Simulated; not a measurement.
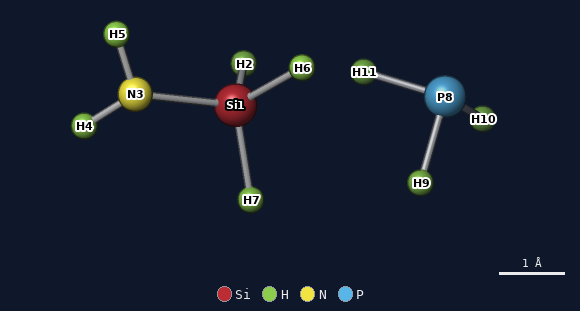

This is the input geometry for a relaxation of SiPNH8. The picture is a ball-and-stick view, seen at a tilt.

The run was meant to prepare an end point of a later path (reaction) calculation, from a guessed geometry; whether the relaxed structure still is that end point isn't judged here.

The calculation used an electronic-structure code, RHF/cc-pVDZ.

The input:
```yaml
crystal:
  periodic: [false, false, false]
  atoms:
    - { symbol: Si, position_ang: [0.293368, -0.094134, -0.094674] }
    - { symbol: H, position_ang: [0.339625, -0.147479, 1.374157] }
    - { symbol: "N", position_ang: [1.828582, 0.076248, -0.901091] }
    - { symbol: H, position_ang: [2.460702, -0.704439, -0.875626] }
    - { symbol: H, position_ang: [2.34304, 0.925177, -0.751975] }
    - { symbol: H, position_ang: [-0.549125, 1.058596, -0.495129] }
    - { symbol: H, position_ang: [-0.308382, -1.372631, -0.560045] }
    - { symbol: P, position_ang: [-2.788024, 0.242979, 1.299468] }
    - { symbol: H, position_ang: [-2.763881, -0.811648, 0.347894] }
    - { symbol: H, position_ang: [-3.430838, -0.51084, 2.311165] }
    - { symbol: H, position_ang: [-1.477967, 0.026071, 1.794156] }
basis:
  gaussian: { orbitals: cc-pVDZ }
hamiltonian:
  xc: hf
relax:
  f_tol: 0.03
  max_steps: 50
```

Launched with:
```bash
dft run input.yaml --threads 1 --pin off --max-ram 2048MiB --backend cpu --events-out ev --progress --plain --runs-dir out
```

**What does the optimiser find from here?**

After 15 accepted moves (16 points after the start) the energy has fallen by 0.355 eV. Largest force component: 0.66 eV/Å at the start, 0.027 eV/Å at the end. The line search rejected the trial step at point 14 of the run, counted from 0. The forces were under the threshold at step 9 (counted from 0), but the run went on from there. The atom that moves furthest after the best rigid fit is H11 (1.35 Å). Largest moves by element: H 1.35 Å, P 1.31 Å, Si 0.61 Å, N 0.58 Å. Among the contacts that change: Si1–H2 1.471 → 1.494 Å. The run took 26 s on 1 thread of Arm Neoverse V2 (shared host), peak memory 0.16 GiB.

The structure at the end:

```xyz
11

Si    0.8793   -0.1760   -0.2562
H     1.1083   -0.1974    1.2196
N     2.3067    0.0660   -1.2270
H     2.9958   -0.6642   -1.2306
H     2.7680    0.9555   -1.1634
H    -0.0683    0.9311   -0.5471
H     0.2805   -1.4814   -0.6373
P    -3.9774    0.2023    1.8403
H    -3.5868   -0.4033    0.6180
H    -4.1040   -1.0176    2.5551
H    -2.6551    0.4728    2.2770
```

After the run, drawn alike:

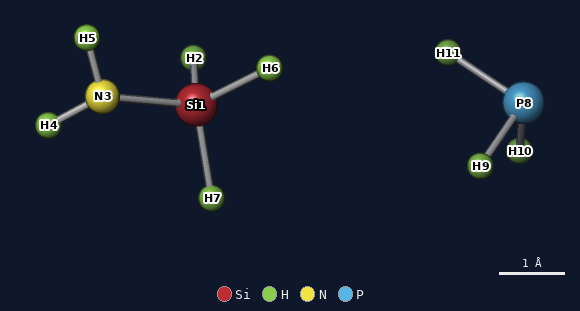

Limits of the set-up: Hartree-Fock leaves out electron correlation.
